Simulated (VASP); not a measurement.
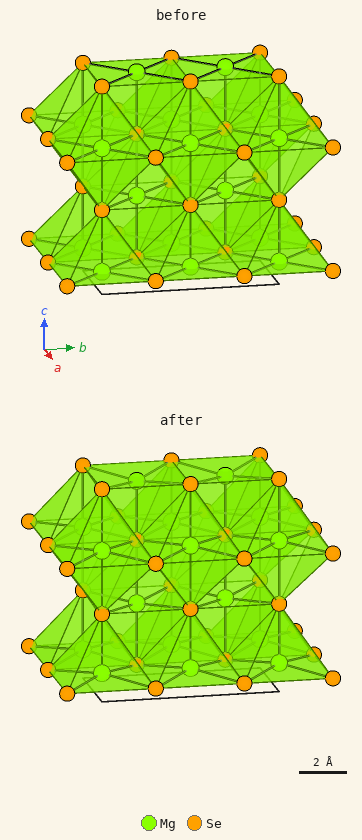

The structure of a slab of composition MgSe before (top) and after (bottom) a relaxation, at one scale.

The picture is a polyhedral view of the 1 × 2 repeat of the cell, outlined in the plane, without the vacuum, seen slightly off an axis.

The run lets the atoms move in a fixed cell.

Method: Kohn-Sham DFT of a periodic cell, r2SCAN, VASP PAW PBE potentials, recommended (VASP 6.6.1).

The input:
```
PREC = Accurate
ENCUT = 520
EDIFF = 1E-6
ISMEAR = 0
SIGMA = 0.03
LREAL = F
LASPH = T
NELM = 120
ALGO = Normal
ISIF = 2
LWAVE = F
LCHARG = F
LDIPOL = T
IDIPOL = 3
DIPOL = 0.5 0.5 0.500
METAGGA = R2SCAN
LMIXTAU = T
IBRION = 2
NSW = 90
EDIFFG = -0.01
KPAR = 2
```

Launched with:
```bash
cat potpaw_PBE.64/Mg/POTCAR potpaw_PBE.64/Se/POTCAR > POTCAR
mpirun -np 2 vasp_std > vasp.out
```

Question: Summarise the run.

Answer: Over 7 geometry steps the energy falls by 0.172 eV per cell of the calculation. Largest force component: 0.64 eV/Å at the start, 0.0099 eV/Å at the end. The largest moves relative to the layer's centre, 0.16 Å, are those of Mg atoms. Largest moves by element: Mg 0.16 Å, Se 0.11 Å. The lattice vectors keep their values. Some distances before and after: Mg–Se 2.732 → 2.618 Å, Mg–Se 2.732 → 2.796 Å, Mg–Se 2.732 → 2.745 Å. Bond angles that change, for instance: Se–Mg–Se 180.0° → 168.8°, Mg–Se–Mg 180.0° → 168.8°, Se–Mg–Se 180.0° → 173.3°.

Cost: the r2SCAN relaxation behind this (8 atoms in its input) needed 27 min (wall time) on 2 MPI ranks of Intel Xeon Platinum 8488C (Sapphire Rapids). The host was shared with other jobs, which can slow a run.
